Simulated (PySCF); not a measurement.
SnBr (charge −1): single-point calculation

The run: single-point calculation of SnBr, charge −1, multiplicity 3. Method and program: UHF/def2-svpd, mp2 (PySCF 2.14.0).

Some settings of this run were made unusual or wrong on purpose.

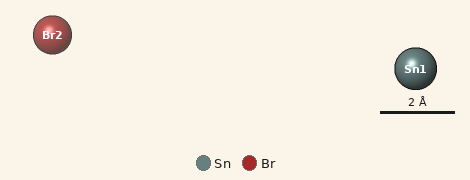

Figure 1. The structure as given in the input (ball-and-stick view, seen at a tilt; atoms are numbered from 1 in the order of the input).

**Input**
```python
from pyscf import gto, scf, mp

mol = gto.M(
    atom='Sn 0 0 0; Br 0 0 10',
    basis='def2-svpd',
    ecp={'Sn': 'def2-svpd'},
    charge=-1,
    spin=2,
    verbose=3,
)
mf = scf.UHF(mol)
mf.kernel()
mp.MP2(mf, frozen=13).kernel()
mf.dip_moment()
print('orbital energies (hartree):', [e[max(0, n-3):n+3].round(4) for e, n in zip(mf.mo_energy, mol.nelec)])
```

Launch command:
```bash
python input.py
```

**The program's output**
```
WARN: HOMO -0.466117836262829 >= LUMO -0.466823619665336

WARN: HOMO 0.0181127913390355 >= LUMO -0.0287634841666132

WARN: HOMO 0.0719928622459352 >= LUMO 0.0719928242272442

converged SCF energy = -2785.51466432297  <S^2> = 2.0114739  2S+1 = 3.0076396
E(UMP2) = -2785.81898944036  E_corr = -0.304325117391484
E(SCS-UMP2) = -2785.79831725317  E_corr = -0.283652930206637

WARN: System has nonzero charge -1; the dipole moment is origin-dependent.
Location of origin: [0. 0. 0.]

Dipole moment(X, Y, Z, Debye):  0.00000, -0.00000, -47.69920
orbital energies (hartree): [array([-0.1413, -0.1413, -0.1413,  0.0419,  0.1209,  0.1916]), array([-0.1413, -0.1413, -0.1413,  0.0667,  0.1056,  0.1056])]
```

**What the run reported**

- outcome: converged
- SCF energy: −2785.514664 hartree
- ⟨S²⟩: 2.011
- hardware: 1 CPU thread, shared host
- wall time: 2.4 s

Some settings of this run were drawn to be unusual or wrong. It converged; results that depend on the unusual settings are not reference values.
